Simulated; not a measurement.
```
CELL_PARAMETERS angstrom
4.76930 0.00000 0.00000
0.00000 4.76930 0.00000
0.00000 0.00000 4.75209
ATOMIC_POSITIONS crystal
Zr 0.50000 0.50000 0.50000
V 0.50000 0.50000 0.00000
V 0.00000 0.50000 0.50000
V 0.50000 0.00000 0.50000
Se 0.00000 0.00000 0.00000
```

Space group P4/mmm; a structure generated by program, which may or may not match a known phase; spin-polarised.

Method: DFT PBE, scalar-relativistic, plane waves, PAW.

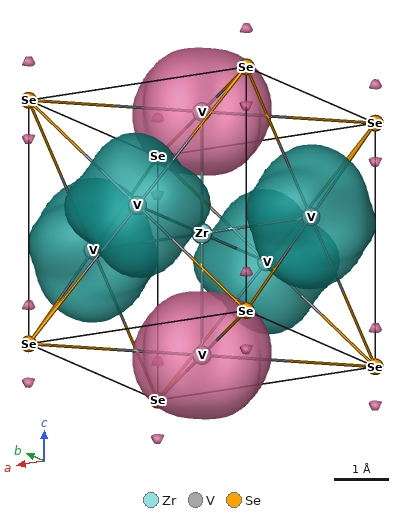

ZrV₃Se. Isosurfaces of the magnetisation density (up minus down) at +0.04 (teal) and −0.04 e/Å³ (pink), seen at an oblique angle. Sticks mark near contacts.

In a PAW calculation such maps are meaningful between the atoms, not at the nuclei.

Where is the spin, and how is it ordered?

Answer. The largest spin moments sit on V: +1.5 μB (×2) and −1.6 μB in one cell of 5 atoms: ferrimagnetic (opposed moments on unlike sites) in this solution. The cell of the calculation (5 atoms) carries 1.7 μB of net spin moment.

Timing: the PBE cell relaxation behind this (5 atoms in its input) took 4.6 min of wall time on one thread of Arm Neoverse V2, with a peak memory of 0.79 GiB. The host was shared, so the time is rough. The program was a development build.
